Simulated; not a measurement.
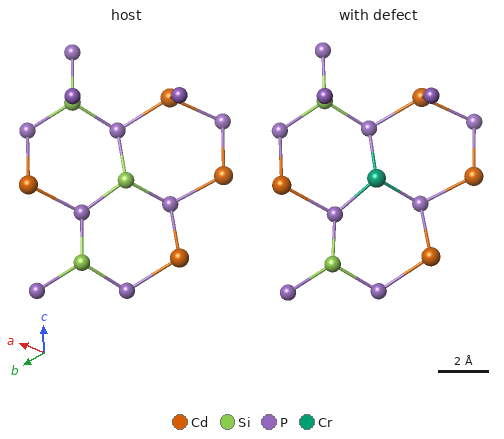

Left: perfect CdSiP$_{2}$. Right: the same region with one point defect, after relaxing the atoms in a supercell of 64 sites. The picture is a ball-and-stick view of the atoms within 6.0 Å of one point, in a slice 4.2 Å thick across the line of sight, seen from a free direction.

These are results of DFT, PBEsol, PAW, plane waves, not measurements. Settings: plane-wave cutoff 420 eV; k-point mesh 1 × 1 × 1; mesh shifted by (0.25, 0.25, 0.25); collinear spin. Fermi-Dirac smearing of 0.01 eV. A uniform background neutralises the charged cell. The axes drawn are those of the host's conventional cell.

Q: Which defect is it?

A: A silicon atom is replaced by chromium.

The charge state of the cell is −1.

Q: What does the relaxation do around it?

A: In the host the Si atom has 4 P at 2.25 Å; the Cr atom ends with 4 P at 2.26 to 2.29 Å. Of the host's atoms, a cadmium atom moves furthest from its site, by 0.11 Å. The Cr atom itself moves 0.10 Å from where it was put. The cell's net moment is 3.00 μB.

Limits of the set-up: the cell is charged, on a uniform background, and energies carry no finite-size correction.

The PBEsol relaxation behind this (64 atoms in its input) took 12 s of wall time on one NVIDIA GB300 GPU, with 8 threads of Arm Neoverse V2. The command was `dft run in.yaml --threads 8 --pin off --max-ram 118750MiB --runs-dir r --events-out ev --progress --plain --backend cuda --devices 0,`. The machine was shared, and the program was a development build.
